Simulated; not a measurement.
**Predicting a coupling of 1 ML Cr on Rh(111), fcc site, 2 substrate layers from a short series in in-plane strain**

How does one exchange coupling of 1 ML Cr on Rh(111), fcc site, 2 substrate layers follow strain? One row of the series is withheld as a test of the fit.

Program: an electronic-structure code. Level of theory: r²SCAN; plane-wave spin-polarised DFT, collinear, PAW, exchange couplings from one run's states; PAW set soft_1. Results are calculated unless marked as measured.

In doubt: couplings from runs with rigid moments are approximate, which bears on exchange couplings and what follows from them.

## Step 1: Starting point

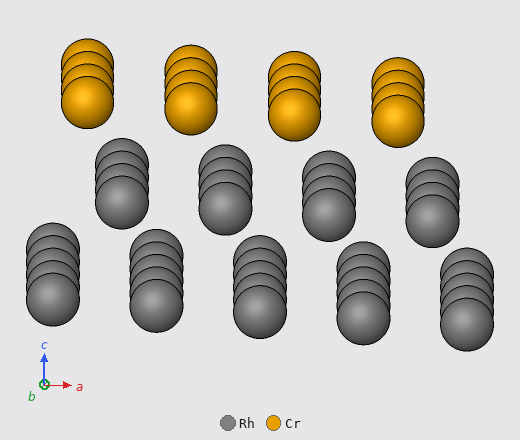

Start, viewed nearly edge on; rhodium grey, chromium orange. 4×2×1 cells are drawn. Some periodic images of atoms are drawn too.

The cell holds 6 atoms: 4 Rh and 2 Cr. Its edges and angles: a = 2.684 Å, b = 5.368 Å, c = 18.307 Å, α = 90.0°, β = 90.0°, γ = 120.0°. pseudomorphic film on a typed substrate lattice, hard-sphere layer spacings, unrelaxed, 14 A of vacuum. Vacuum lies along c.

## Step 2: The reference run

The input, input.yaml:

```yaml
crystal:
  lattice:
    - [2.683965, 0.0, 0.0]
    - [-2.683966, 4.648764, 0.0]
    - [0.0, 0.0, 18.30653]
  atoms:
    - { symbol: Rh, position: [0.0, 0.0, 0.382377] }
    - { symbol: Rh, position: [0.0, 0.5, 0.382377] }
    - { symbol: Rh, position: [0.666667, 0.1666665, 0.502086] }
    - { symbol: Rh, position: [0.666667, 0.6666665, 0.502086] }
    - { symbol: Cr, position: [0.333333, 0.3333335, 0.617623], spin: 3.3 }
    - { symbol: Cr, position: [0.333333, 0.8333335, 0.617623], spin: -3.3 }
magnetization:
  spin_polarized: true
kpoints:
  mp_grid: { grid: [14, 7, 1] }
  band_path:
    path:
      - [0.0, 0.0, 0.0]
      - [-0.5, 0.5, 0.0]
      - [-0.4999999379, -6.21e-08, 0.0]
      - [6.21e-08, -0.5000000621, 0.0]
      - [0.0, 0.0, 0.0]
    npoints: 11
hamiltonian:
  xc: r2scan
  pseudopotentials: { kind: paw, paw: { folder: soft_1 } }
scf:
  occupations: { method: fermi_dirac, width: 0.1 }
  lower_state_search: "off"
output:
  write_bands: true
  eigenstates:
    nscf_kmesh: { grid: [20, 10, 1] }
    top_band: c96
    exchange_couplings: { magnetic: [{ species: Cr }], moments: rigid }
checkpoint:
  read: ground.run
```

On the command line:

```console
$ dft run input.yaml --threads 4 --pin off --max-ram 8192MiB --backend cpu --events-out ev --progress --plain --runs-dir out
```

Numbers of over 12 decimals in the logs are rounded to 6 here.

What it wrote:

```text
[...]
k-point 0 ↑: bands = [... 44 lower, 3.5395, 3.6454, 3.6949, 4.1246, 4.3399, 4.6564, 4.9357, 5.1048, ... 10 higher]
  k-point 1 ↑: bands = [... 44 lower, 3.4332, 3.6423, 3.7648, 3.9314, 4.1211, 4.6022, 4.7857, 5.0611, ... 10 higher]
  k-point 2 ↑: bands = [... 44 lower, 3.3878, 3.5034, 3.6258, 3.9384, 4.0291, 4.0405, 4.2702, 4.5082, ... 10 higher]
  k-point 31 ↓: bands = [... 44 lower, 3.3346, 3.3554, 4.1674, 4.3730, 4.4554, 5.4624, 5.4717, 5.9357, ... 10 higher]
[key lines of the parts left out:]
SCF converged after 3 iterations
Magnetization: 0.0000 μB (48.0000 up, 48.0000 down)
Free energy (F): -32422.983419 eV
Fermi energy:    4.125890 eV
```

It took 6 min on 4 threads of Arm Neoverse V1, shared host; peak memory 3 GiB; 24 min of CPU time.

The state is antiferromagnetic, the couplings are taken by the formula for rigid moments, and E = −Σ J_ij e_i·e_j over ordered pairs of unit vectors. The series follows the Cr–Cr pairs at 2.68 Å that are the strongest in this run (other pairs at that distance have -17.4 to -17.4 meV and are not followed). The other runs scale the plane of the sheet and the atoms with it by 1 + ε, without relaxing, and converge the same order anew.

## Step 3: The series

| strain ε (%) | J (meV) | mean-field temperature (K) | largest moment (μB) | cheapest rotation on the mesh | gap |
| --- | --- | --- | --- | --- | --- |
| -4 | -72.67 | 1805 | 2.98 | not negative | none |
| -2 | -68.61 | 1793 | 3.15 | not negative | none |
| -1 | -66.12 | 1777 | 3.21 | not negative | none |
| 0 | -63.46 | 1755 | 3.27 | not negative | none |
| +2 | ? | ? | ? | ? | ? |
| +4 | -52.57 | 1628 | 3.47 | not negative | none |

The cheapest rotation is the lowest energy of a small turn of the moments; a negative one marks a state that is not the lowest by its couplings. Wanted: J at strain ε = +2 %.

## Step 4: The fit

J is a net of several terms, and no law is assured; as a first guess try a power of the distance, |J| ∝ d^(−n), a straight line of ln|J| against ln(1 + ε): ln|J| = a + b ln(1 + ε), with n = −b.

| x = ln(1 + ε) | y = ln\|J\| | x − x̄ | y − ȳ | fit |
| --- | --- | --- | --- | --- |
| -0.04082 | 4.286 | -0.0345 | 0.122 | 4.306 |
| -0.02020 | 4.228 | -0.0138 | 0.0648 | 4.221 |
| -0.01005 | 4.191 | -0.00368 | 0.0278 | 4.179 |
| 0 | 4.150 | 0.00637 | -0.0133 | 4.137 |
| 0.03922 | 3.962 | 0.0456 | -0.202 | 3.976 |

With x̄ = -0.006371 and ȳ = 4.164, least squares gives b = Σ(x − x̄)(y − ȳ)/Σ(x − x̄)² = -4.125 and a = ȳ − b x̄ = 4.137. At x = 0.01980 the line gives y = 4.056, so J = -57.7 meV.

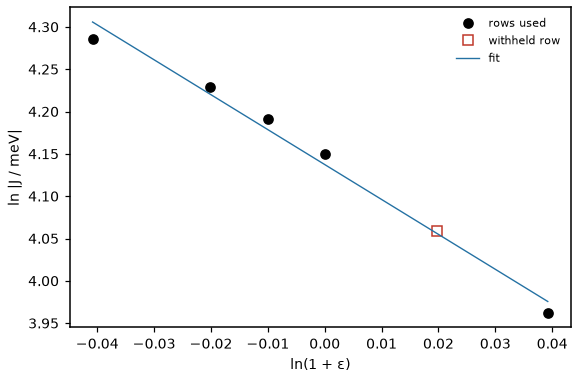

The straight-line fit, with the withheld run beside it.

## Step 5: Results

```yaml
j_predicted_by_the_fit: -57.7 meV
j_of_the_withheld_run: -57.9 meV
mean_field_temperature_of_the_withheld_run: 1696 K
largest_moment_of_the_withheld_run: 3.38 μB
its_cheapest_rotation_and_gap: not negative, none
```

**Reading.** The fit predicts -57.7 meV, and the withheld run gave -57.9 meV: a miss of under 1 %. The line holds the rows used within 3 % of J. The mean exponent is n = 4.1; between neighbouring rows it runs from 2.8 to 4.8. In 6 of the 6 runs the program gave no Tyablikov temperature (low dimensional).

**Limits.** Computed site moments are counted inside spheres whose size follows the cell. Couplings at rigid moments can miss size and sign. Atoms were strained with the cell and not relaxed. Temperatures are mean-field values for classical spins, which lie above the model's own transition. Against total energies, these couplings put the other orders at 512 meV («ferro +», self-consistent 439) a magnetic atom above «antiferro q=(0,1/2,0) +−» (free energies at a smearing of 0.1 eV; pairs out to 7.1 Å, the last 1 Å of which moves the sums by up to 1.3 meV; q in fractions of the reciprocal vectors of the smallest cell). The program's own search for lower states was off in the run that this rests on.

[Logs and program files are shortened in this print: banners, set-up blocks, solver, clock and traceback lines can be left out without a mark of their own.]

[Logs are printed without paths, hosts, clocks, repeated set-up lines and the standing remarks that a program may print on its own settings, such as how far it seeks lower states.]

[Hosts, paths, dates, database ids (printed as entryN), source tags and the programs' standing remarks are cut or masked in the printed files.]

[Where a cell is said to come from a database of computed structures, the database is the Materials Project.]
